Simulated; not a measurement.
## Single-point calculation, with input and output: CH₇BSn

System: CH₇BSn, multiplicity 2, SMILES [BH2][SnH2][CH3].
Method: UKS B97/def2-SVP.

The geometry comes from this level: PBE0-D4/def2-TZVP.

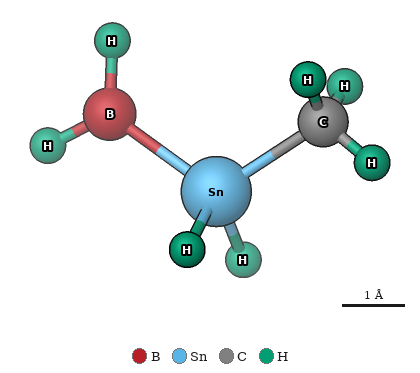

*The structure (ball-and-stick view, seen at a tilt). Sticks mark near contacts.*

**The input**
```yaml
crystal:
  periodic: [false, false, false]
  atoms:
    - {symbol: B, position_ang: [-1.458931, 0.510162, -1.390056]}
    - {symbol: Sn, position_ang: [0.374172, 0.667925, -0.099393]}
    - {symbol: C, position_ang: [0.721651, -1.055515, 1.131373]}
    - {symbol: H, position_ang: [-2.120915, -0.484598, -1.422163]}
    - {symbol: H, position_ang: [-1.797397, 1.429016, -2.074550]}
    - {symbol: H, position_ang: [0.269578, 2.047060, 0.916445]}
    - {symbol: H, position_ang: [1.753256, 0.905792, -1.093783]}
    - {symbol: H, position_ang: [-0.119143, -1.205376, 1.809189]}
    - {symbol: H, position_ang: [0.830969, -1.942403, 0.506603]}
    - {symbol: H, position_ang: [1.629859, -0.923263, 1.719337]}
basis:
  gaussian: {orbitals: def2-SVP}
magnetization: {spin_polarized: true, initial_magnetization: 1}
hamiltonian: {xc: {name: B97}}
```

Machine: 2 threads of Arm Neoverse V1, 23 GiB of memory available, shared host.

Command:
```bash
dft run in.yaml --threads 2 --pin off --events-out ev --progress --plain --max-ram 4352MiB
```

**Log**
```
Error: a molecule whose nuclei and cores have a total charge of 40 cannot have a net charge of 0 together with 1 unpaired electrons
```

**Outcome**

```csv
quantity,value
outcome,refused by the program
```

**Diagnosis**

The input was spoiled on purpose: the charge and multiplicity don't fit the number of electrons. The program refused the input: “a molecule whose nuclei and cores have a total charge of 40 cannot have a net charge of 0 together with 1 unpaired electrons”

The run behind this (10 atoms in its input) lasted 0.05 s of wall time on 2 threads of Arm Neoverse V1. The machine was shared with other jobs. The program was a development build.
